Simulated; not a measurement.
**TiTe2 (1H sheet): Hubbard U and Hund's J by constrained RPA**

How strongly is the local Coulomb interaction screened in TiTe2 (1H sheet)?

Calculated with an electronic-structure code; non-magnetic PBE, then constrained RPA, plane waves, PAW.

## (1) The starting structure

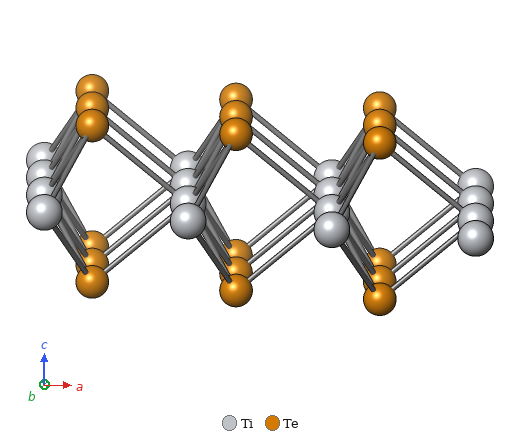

The cell as given, nearly edge on (titanium light grey, tellurium orange). 3×3×1 cells are drawn. Bonds to atoms that aren't drawn are left out. Some periodic images of atoms are drawn too.

The cell holds 3 atoms: 1 Ti and 2 Te. Cell: a = 3.760 Å, b = 3.760 Å, c = 30.970 Å, α = 90.0°, β = 90.0°, γ = 120.0°. Vacuum lies along c.

The structure was relaxed with PBE. The structure was generated from a model, not taken from a measurement. The runs that relaxed it are not among those shown. The program's search for lower electronic states was switched off, so nothing shows that the state found is the lowest. Spin-orbit coupling is left out unless a step names it. The default PAW set here is soft_2. Its files were made with PBE. The Coulomb interaction is cut off across the vacuum.

## (2) PBE bands and orbital weights

This step: DFT, PBE, plane waves, PAW.

input.yaml reads:

```yaml
crystal:
  lattice:
    - [-3.25615346, 1.87994108, 0.0]
    - [0.0, -3.75988216, 0.0]
    - [0.0, 0.0, 30.96994008]
  atoms:
    - { symbol: Ti, position: [0.0, 0.0, 0.3104064229] }
    - { symbol: Te, position: [0.3333333333, 0.6666666667, 0.3678844693] }
    - { symbol: Te, position: [0.3333333333, 0.6666666667, 0.2529283766] }
  periodic: [true, true, false]
kpoints:
  mp_grid: { grid: [6, 6, 1] }
  band_path:
    path:
      - [0.0, 0.0, 0.0]
      - [0.5, 0.0, 0.0]
      - [0.33333333, 0.33333333, 0.0]
      - [0.0, 0.0, 0.0]
    npoints: 10
hamiltonian:
  xc: pbe
scf:
  occupations: { method: gaussian, width: 0.08 }
  n_extra_bands: 19
  max_iter: 150
  lower_state_search: "off"
output:
  eigenvalues: true
  forces: true
  stress: true
  fatbands: true
  write_density: true
  write_potential: true
  elf: true
  volumetric_format: npy
```

On the command line:

```bash
dft run input.yaml --threads 8 --pin off --max-ram 14745MiB --backend cpu --events-out ev --progress --plain --runs-dir out
```

Numbers of over 12 decimals in the logs are rounded to 6 here.

Output:

```text
scf.n_extra_bands = 19 over 22 filled bands (N_el = 44.0): the run solves 41 bands
Engine: dft, aarch64-unknown-linux-gnu
Pseudopotentials: kind: paw
Pseudopotential: Ti, paw, valence charge 12, recommended cutoff 420 eV (normal), Ti.paw
Pseudopotential: Te, paw, valence charge 16, recommended cutoff 420 eV (normal), Te.paw
Functional definition: PBE
  parameter kappa = 0.804
  parameter beta = 0.066725
  exchange = pbe_x(kappa = kappa, mu = beta*pi^2/3)
  correlation = pbe_c(beta = beta)
Crystal: 3 atoms, lattice volume = 379.157 Å³
Basis set: ecut = 420 eV, 7447 PW (Γ), exchange–correlation on 54×54×432 points (8 copies of the dense FFT grid, shifted against one another)
Bands: 41, of which v1, the nominal top of the filled ones, is band 22 counted from 1 (21 counted from 0)
Symmetry: 12 space group operations
Space group: P-6m2 (ITA 187), of the structure as read, at distance tolerance 7.2e-5 Å
k-points: 7 of 36 (time reversal used)
Non-local potential: Ti, projectors of the file, l = 0: 3, l = 1: 2, l = 2: 3, l = 3: 1
Non-local potential: Te, projectors of the file, l = 0: 2, l = 1: 2, l = 2: 2, l = 3: 2
PAW form: soft (Blöchl's): semilocal exchange-correlation on the pseudo side does not see the compensation charge
PAW one-centre angular grid: Ti, 590 points (default); XC on 64 Gauss nodes
PAW one-centre angular grid: Te, 590 points (default); XC on 64 Gauss nodes
Initial density: superposition of atomic densities (neutral atoms: chi_scale 0, normalization atom), corrected by the library's trained network
Initial wavefunctions: pseudopotential atomic-orbital guess
Functional: x = pbe(κ = 0.804, μ = 0.219515), c = pbe(β = 0.066725)
SCF iter   1: F=—  HF=-16461.345055 eV  |F-HF|=—  |Δ(HF+E_count)|=         —  Δρ=3.55e-3  dr2=1.27e-1  ethr=1.77e-3  ⟨swp⟩=10.7  Hψ=1920  notcnv=0  defer=43
preconditioner: auto → LDOS  [insulator: Δε(μ)=0.250 eV  Ē_g=10.466 eV  σ=0.080 eV  W_gap=0.97  n_scr=18 (ndim 8)  ℏωp=7.6 eV  f_vac=0.753  D(μ)=0.17/eV (n_scr^D=2)  ε∞_Penn≈1.5  β→1.0]
SCF iter   2: F=—  HF=-16461.373687 eV  |F-HF|=—  |Δ(HF+E_count)|=   2.86e-2  Δρ=4.99e-3  dr2=3.63e-1  ethr=2.89e-4  ⟨swp⟩=4.0  Hψ=585  notcnv=0  defer=94  recentre
SCF iter   3: F=—  HF=-16461.338553 eV  |F-HF|=—  |Δ(HF+E_count)|=   3.51e-2  Δρ=1.53e-3  dr2=2.04e-2  ethr=2.89e-4  ⟨swp⟩=2.9  Hψ=301  notcnv=0  defer=94
SCF iter   4: F=—  HF=-16461.338419 eV  |F-HF|=—  |Δ(HF+E_count)|=   1.34e-4  Δρ=3.21e-4  dr2=4.42e-4  ethr=4.63e-5  ⟨swp⟩=2.9  Hψ=276  notcnv=0  defer=94
SCF iter   5: F=—  HF=-16461.338192 eV  |F-HF|=—  |Δ(HF+E_count)|=   2.27e-4  Δρ=1.07e-4  dr2=6.43e-5  ethr=1.00e-6  ⟨swp⟩=3.0  Hψ=394  notcnv=0  defer=94
SCF iter   6: F=—  HF=-16461.338265 eV  |F-HF|=—  |Δ(HF+E_count)|=   7.23e-5  Δρ=4.05e-5  dr2=1.88e-5  ethr=1.46e-7  ⟨swp⟩=3.3  Hψ=495  notcnv=0  defer=94
SCF iter   7: F=—  HF=-16461.338264 eV  |F-HF|=—  |Δ(HF+E_count)|=   8.91e-7  Δρ=2.07e-5  dr2=1.94e-6  ethr=4.28e-8  ⟨swp⟩=3.1  Hψ=363  notcnv=0  defer=94
SCF iter   8: F=-16461.338264 eV  HF=-16461.338264 eV  |F-HF|=3.93e-8  |Δ(HF+E_count)|=   6.25e-8  Δρ=5.88e-6  dr2=8.34e-8  ethr=2.27e-10  ⟨swp⟩=29.3  Hψ=3867  notcnv=0
SCF 1 converged in 8 iterations: F = -16461.338264 eV  dr2 = 8.34e-8
  greatest PAW one-centre occupation: 0.999 electrons in one spin orbital (limit 2), on the Ti atom at site 0 (counted from 0), in its partial waves of l = 0
NSCF: frozen V_eff on 31 k-points
WARN: The input density's exchange-correlation potential varies sharply where the density is thin. Do not read a vacuum level from v_tot or v_xc, or from such a field of the output density. On a cell that repeats whose density bears no net charge and no dipole along the vacuum's axis use v_es (v_loc + v_h of the components); under efield.dipole_correction with no amplitude use v_es + v_field, which holds any external [...]
SCF converged after 8 iterations
Free energy (F): -16461.338264 eV
Harris-Foulkes:  -16461.338264 eV  (|F-HF|=3.93e-8)
Internal energy: -16461.337309 eV  (E = F + TS)
E sigma→0 (E₀):  -16461.337786 eV
Entropy (-TS):   -0.000954 eV (-0.318 meV/atom)
Fermi energy:    -5.245847 eV
--- Per-component energies (eV) ---
  E_band       = -1331.540348
  E_kinetic    = 632.396407
  E_local      = -87799.939709  (includes V_loc(G=0)·N_el)
  E_nonlocal   = -611.692932
  E_hartree    = 43854.414478
  E_xc         = -345.808899
  E_vxc        = -329.842366  (∫ρ·V_xc dr)
  E_paw        = -10372.630030  (= ΣΔE_a)
  E_vpaw       = -931.276170  (= ΣTr[D̂ρ^β])
  E_aug_tail   = -0.000236  (compensation charges beyond the density's cutoff)
  E_ewald      = 38181.923611
  E_smearing   = -0.000954  (= −TS)
  E_closure    = 0.000000  (closes the sum)
  Σ components = -16461.338264   (vs F -16461.338264, Δ=0.00e0)
--- Forces (eV/Å), atoms counted from 1 ---
  atom   1  Ti    -0.00000000     0.00000000     0.00000000
  atom   2  Te    -0.00000000    -0.00000000     0.00127474
  atom   3  Te    -0.00000000    -0.00000000    -0.00127474
  max |Σ_I F_I| component: 4.39e-17 eV/Å
--- 2D stress c σ (N/m, compression-positive) ---
       -0.009914       0.000000       0.000000
        0.000000      -0.009914       0.000000
        0.000000       0.000000       0.000000
  P = ½ c Tr σ = -0.0099 N/m
--- Band table (eV; the first three rows and the last of 7) ---
  k-point 0: bands = [... 18 lower, -6.0838, -6.0838, -5.3506, -5.3506, -4.4319, -2.5486, -2.5486, -2.4070, ... 15 higher]
  k-point 1: bands = [... 18 lower, -6.5163, -5.9730, -5.7308, -5.7248, -4.6055, -3.1811, -3.1242, -2.8815, ... 15 higher]
  k-point 2: bands = [... 18 lower, -7.9529, -6.3205, -5.9625, -5.7724, -5.0678, -3.5063, -3.4058, -2.7377, ... 15 higher]
  k-point 6: bands = [... 18 lower, -8.4376, -7.6748, -7.6348, -5.9801, -4.5021, -3.8238, -3.0564, -3.0012, ... 15 higher]
  ° read free of the cell's end (the report's vacuum.weakly_bound_levels)
  °? not known for the slab's own: over its row's bound_up_to_ev there, or no deeper under its free states than its continued_xc_part_ev in size
```

Elapsed: 9 s, on 8 threads of Arm Neoverse V2, shared host; peak memory 1.2 GiB; 69 s of CPU time.

This step gave:

| Quantity | Value |
| --- | --- |
| filled bands | 22 |
| gap | 0.2153 eV |
| valence top at | Γ |
| conduction bottom at | k = (0.450, 0.000, 0.000) |
| least direct gap | 0.5665 eV |

The gap is indirect, with the least direct gap 0.35 eV higher.

Electronic bands along the path, in eV, zero at the Fermi level:

```csv
point,band 19,band 20,band 21,band 22,band 23,band 24,band 25,band 26
Γ,-0.84,-0.84,-0.10,-0.10,0.81,2.70,2.70,2.84
M,-2.61,-1.32,-0.70,-0.45,0.12,1.54,1.83,3.00
K,-3.19,-2.43,-2.39,-0.73,0.74,1.42,2.19,2.24
Γ,-0.84,-0.84,-0.10,-0.10,0.81,2.70,2.70,2.84
```

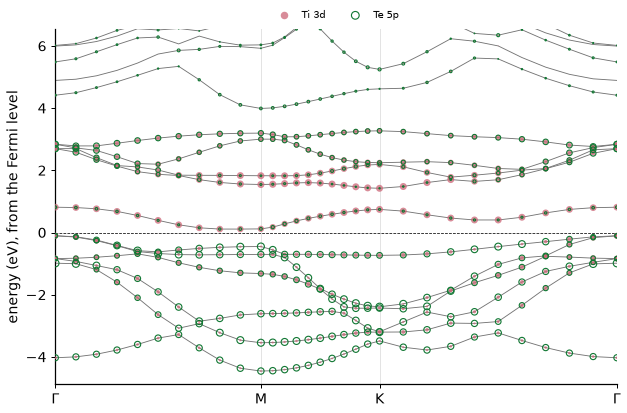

Electronic bands along the path; dots are coloured as in the legend, and their area grows with the weight.

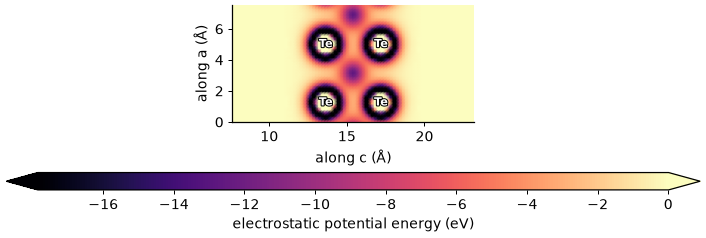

Electrostatic potential energy in the ca plane at fractional y = 0.667, with atoms of Te within 0.2 Å of it. With pseudopotentials it is smooth inside the atoms' cores, unlike the true potential. The far vacuum is left out of the map.

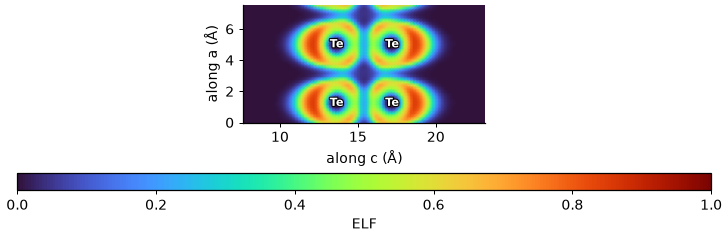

ELF in the ca plane at fractional y = 0.667, with atoms of Te within 0.2 Å of it. It is the smooth field of the valence electrons, not physical close to the nuclei. The far vacuum is left out of the map.

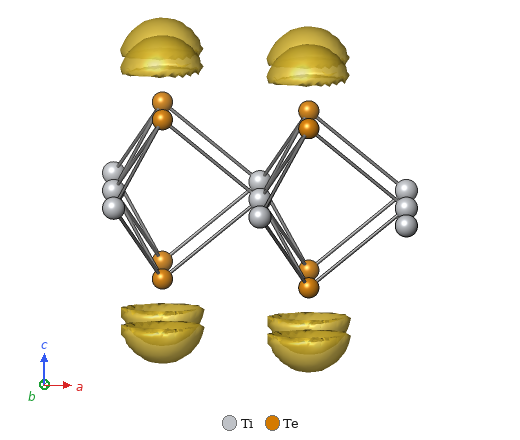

Surface of ELF = 0.77. 2×2×1 cells are drawn. Bonds to atoms that aren't drawn are left out.

## (3) Constrained RPA: Ti d, bands c1 to c5, 6×6×1 mesh, medium accuracy

Constrained RPA screens the interaction with every transition except those inside the target bands, which a later many-body model would treat itself.

This step: constrained RPA on PBE, plane waves, PAW.

input.yaml, the sections that differ from step 2:

```yaml
kpoints:
  mp_grid: { grid: [6, 6, 1] }
output:
  crpa:
    kmesh: [6, 6, 1]
    target_bands: [c1, c5]
    projections: [{ species: Ti, l: d, shell: 3 }]
  local_orbitals:
    kmesh: [12, 12, 1]
    orbitals: [{ species: Ti, l: d, shell: 3 }]
    window: { bands: [c1, c5] }
    seedname: lo
# crystal, hamiltonian, scf: as in step 2
```

Output:

```text
[...]
Crystal: 3 atoms, lattice volume = 379.157 Å³
Basis set: ecut = 420 eV, 7447 PW (Γ)
Bands: 41, of which v1, the nominal top of the filled ones, is band 22 counted from 1 (21 counted from 0)
Symmetry: 12 space group operations
[...]
k-points: 7 of 36 (time reversal used)
[...]
SCF iter   1: F=—  HF=-16461.345118 eV  |F-HF|=—  |Δ(HF+E_count)|=         —  Δρ=3.55e-3  dr2=1.27e-1  ethr=1.77e-3  ⟨swp⟩=10.7  Hψ=1920  notcnv=0  defer=43
[...]
SCF iter   8: F=-16461.338275 eV  HF=-16461.338275 eV  |F-HF|=3.05e-8  |Δ(HF+E_count)|=   5.03e-8  Δρ=5.89e-6  dr2=8.45e-8  ethr=2.27e-10  ⟨swp⟩=19.3  Hψ=2573  notcnv=0
SCF 1 converged in 8 iterations: F = -16461.338275 eV  dr2 = 8.45e-8
[...]
NSCF: frozen V_eff on 22 k-points
[...]
cRPA screening: q 1/36
cRPA screening: q 2/36
cRPA screening: q 8/36 (q-point 3)
cRPA screening: q 14/36 (q-point 4)
cRPA screening: q 17/36 (q-point 8)
cRPA screening: q 23/36 (q-point 9)
cRPA screening: q 35/36 (q-point 15)
SCF converged after 8 iterations
Free energy (F): -16461.338275 eV
[...]
Internal energy: -16461.337320 eV  (E = F + TS)
E sigma→0 (E₀):  -16461.337798 eV
Entropy (-TS):   -0.000954 eV (-0.318 meV/atom)
Fermi energy:    -5.245819 eV
[...]
--- Band table (eV; the first three rows and the last of 7) ---
  k-point 0: bands = [... 18 lower, -6.0838, -6.0838, -5.3506, -5.3506, -4.4319, -2.5486, -2.5486, -2.4070, ... 15 higher]
  k-point 1: bands = [... 18 lower, -6.5163, -5.9729, -5.7307, -5.7248, -4.6055, -3.1811, -3.1241, -2.8815, ... 15 higher]
  k-point 2: bands = [... 18 lower, -7.9529, -6.3205, -5.9624, -5.7723, -5.0678, -3.5063, -3.4057, -2.7376, ... 15 higher]
  k-point 6: bands = [... 18 lower, -8.4375, -7.6747, -7.6348, -5.9801, -4.5021, -3.8238, -3.0563, -3.0012, ... 15 higher]
  the weakly bound empty levels are not read free of the cell's end (no_gap_told)
--- cRPA (band scheme, projected local orbitals): target bands 23..27 (1-based), 5 Wannier function(s), 6×6×1 mesh, 54 bands' worth read of 59 solved, ecut_chi 136.0 eV, v(q+G=0) probe_charge, pair densities all_electron ---
  χ-basis size per q: N_G = 1334..1415
  window electrons = 0.0000, filled by tetrahedron_uncorrected; constrained ε̄⁻¹(q = 0, 0) head = 0.274086; min gauge Gram eig = 0.3264
  Kanamori averages over each shell's own Wannier functions (sites counted from 0, functions from 1):
    Site 0, 3D, 5 of 5 d orbitals (Wannier functions 1, 2, 3, 4, 5; wannier90's mr 1, 2, 3, 4, 5):
      screened: U = 1.4040 eV, U' = 0.9118 eV, J = 0.2205 eV
      screened d-shell averages: U_bar = F0 = 1.0102 eV, J_bar = 0.3190 eV
      screened, to within: U = 2.3e-3 eV, U' = 2.3e-3 eV, J = 3.8e-4 eV
      screened d-shell averages, to within: U_bar = 1.6e-3 eV, J_bar = 5.7e-4 eV
      bare: V = 11.3215 eV, V' = 10.5068 eV, J = 0.3500 eV
      bare d-shell averages: V_bar = F0 = 10.6698 eV, J_bar = 0.5129 eV
  Hermiticity witness max|P − P†| over intra, direct and exchange elements: 1.07e-14 eV (screened), 7.11e-15 eV (bare)
  Reality witness max|Im| over intra, direct and exchange elements: 1.16e-12 eV (screened), 7.37e-14 eV (bare)
```

It took 3.8 min on 8 threads; peak memory 3.2 GiB; 29 min of CPU time.

This step gave:

- U: 1.404 eV
- U prime (inter-orbital): 0.9118 eV
- J: 0.2205 eV
- bare V: 11.32 eV
- bare J: 0.3500 eV
- stated bound on U: 0.002298 eV
- U over bare V: 0.1240
- electrons in the window: 0
- head of the constrained inverse dielectric matrix: 0.2741
- least eigenvalue of the projection's overlap: 0.3264
- target functions: 5
- bands in the sums: 54
- r.m.s. miss of the model bands: 0.002485 eV
- width of the target bands: 3.160 eV
- weight of the projected orbitals in the window: 0.6612

On the Ti d shell, screening brings the on-site interaction from 11.3 eV down to U = 1.40 eV.

Kanamori averages over each shell's functions. Crpa shells, by row:

```csv
site,element,shell,orbitals,U (eV),U' (eV),J (eV),bare V (eV),bare V' (eV),bare J (eV),bound on U (eV)
1,Ti,3D,5,1.404,0.9118,0.2205,11.32,10.51,0.35,0.002298
```

Density-density elements U_iijj, eV. U matrix, by row:

```csv
orbital,Ti1 dz2,Ti1 dxz,Ti1 dyz,Ti1 dx2-y2,Ti1 dxy
Ti1 dz2,1.802,1.04,1.04,0.921,0.921
Ti1 dxz,1.04,1.235,0.812,0.84,0.847
Ti1 dyz,1.04,0.812,1.235,0.847,0.84
Ti1 dx2-y2,0.921,0.84,0.847,1.375,1.011
Ti1 dxy,0.921,0.847,0.84,1.011,1.375
```

Exchange elements U_ijji, eV. J matrix, by row:

```csv
orbital,Ti1 dz2,Ti1 dxz,Ti1 dyz,Ti1 dx2-y2,Ti1 dxy
Ti1 dz2,-,0.172,0.172,0.325,0.325
Ti1 dxz,0.172,-,0.211,0.208,0.201
Ti1 dyz,0.172,0.211,-,0.201,0.208
Ti1 dx2-y2,0.325,0.208,0.201,-,0.182
Ti1 dxy,0.325,0.201,0.208,0.182,-
```

Projected local orbitals of the target window. Electronic bands along the path, in eV, zero at the Fermi level; # counts the bands kept:

```csv
point,#1,#2,#3,#4
Γ,0.81,2.70,2.70,2.84
M,0.12,1.54,1.83,3.00
K,0.74,1.42,2.19,2.24
Γ,0.81,2.70,2.70,2.84
```

The same for Kohn-Sham, solved directly:

```csv
point,#1,#2,#3,#4
Γ,0.81,2.70,2.70,2.84
M,0.12,1.54,1.83,3.00
K,0.74,1.42,2.19,2.24
Γ,0.81,2.70,2.70,2.84
```

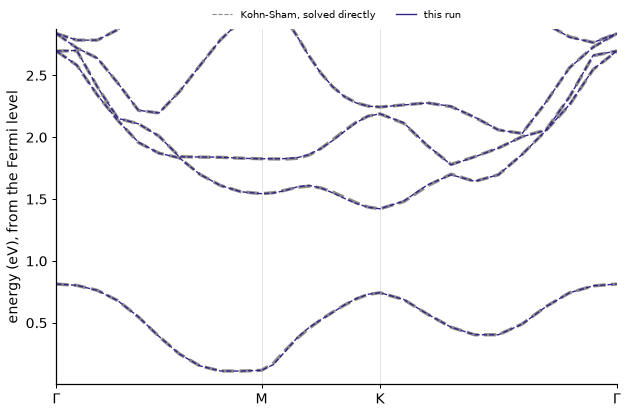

Electronic bands along the path; dashed: Kohn-Sham, solved directly.

Onsite levels, by row:

```csv
orbital,level less Fermi level (eV)
Ti1 dz2,1.227
Ti1 dxz,2.726
Ti1 dyz,2.726
Ti1 dx2-y2,1.474
Ti1 dxy,1.474
```

Largest distinct elements between sites. Hoppings, by row:

```csv
from,to,cell,distance (Å),t (eV)
Ti1 dz2,Ti1 dxy,1 0 0,3.76,-0.2518
Ti1 dx2-y2,Ti1 dz2,1 0 0,3.76,0.2505
Ti1 dxy,Ti1 dx2-y2,-1 -1 0,3.76,-0.2185
Ti1 dxy,Ti1 dxy,0 -1 0,3.76,0.2107
Ti1 dx2-y2,Ti1 dz2,0 1 0,3.76,-0.1856
Ti1 dz2,Ti1 dxy,0 -1 0,3.76,-0.1821
Ti1 dyz,Ti1 dxz,2 2 0,7.52,0.1813
Ti1 dx2-y2,Ti1 dx2-y2,-1 0 0,3.76,0.1683
Ti1 dxy,Ti1 dx2-y2,0 -1 0,3.76,0.1451
Ti1 dyz,Ti1 dyz,0 -2 0,7.52,0.1432
Ti1 dxz,Ti1 dyz,0 -2 0,7.52,-0.0917
Ti1 dxz,Ti1 dxz,-2 -2 0,7.52,0.0915
```

(Part 1 of 2 ends here.)

[Paths, hosts, dates, memory and timing lines, banners, echoed tables and standing remarks are left out of the program output.]

[Logs are printed without paths, hosts, clocks, repeated set-up lines and the standing remarks that a program may print on its own settings, such as how far it seeks lower states.]

[Runs of the session that timed out or met a known fault of the program may be left out.]

[Hosts, paths, dates, database ids (printed as entryN), source tags and the programs' standing remarks are cut or masked in the printed files.]
